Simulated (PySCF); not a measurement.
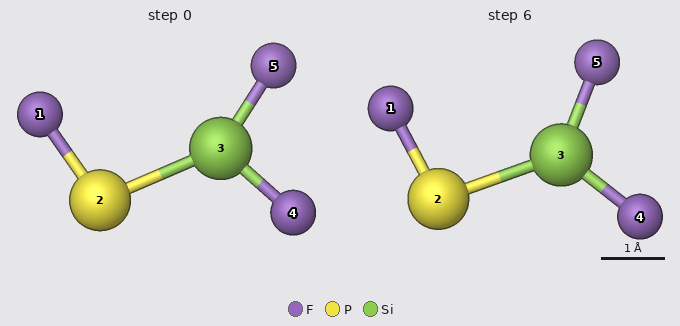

The structure of SiPF3 before (left) and after (right) a relaxation, at one scale.

The picture is a ball-and-stick view, seen face on.

The start comes from GFN2-xTB. Its atoms were then displaced at random by about 0.01 Å.

The calculation used PySCF 2.14.0, density-fitted response routines, PBE0-D3(BJ)/def2-SVP geometry optimisation, gas phase. 

Summarise the run.

Answer. The largest move after the best rigid fit is that of F5, 0.27 Å. Largest moves by element: F 0.27 Å, Si 0.11 Å, P 0.04 Å. Among the contacts that change: Si3–F4 1.555 → 1.605 Å, F1–P2 1.685 → 1.645 Å, Si3–F5 1.584 → 1.603 Å, P2–Si3 2.111 → 2.097 Å. Among the angles between lasting bonds that change: P2–Si3–F5 145.8° → 131.0°, F4–Si3–F5 99.4° → 107.1°, P2–Si3–F4 114.8° → 121.9°. The energy falls by 4.67 kcal/mol in 6 geometry steps. Cost: 12 s on 1 thread of Arm Neoverse V1 (shared host).
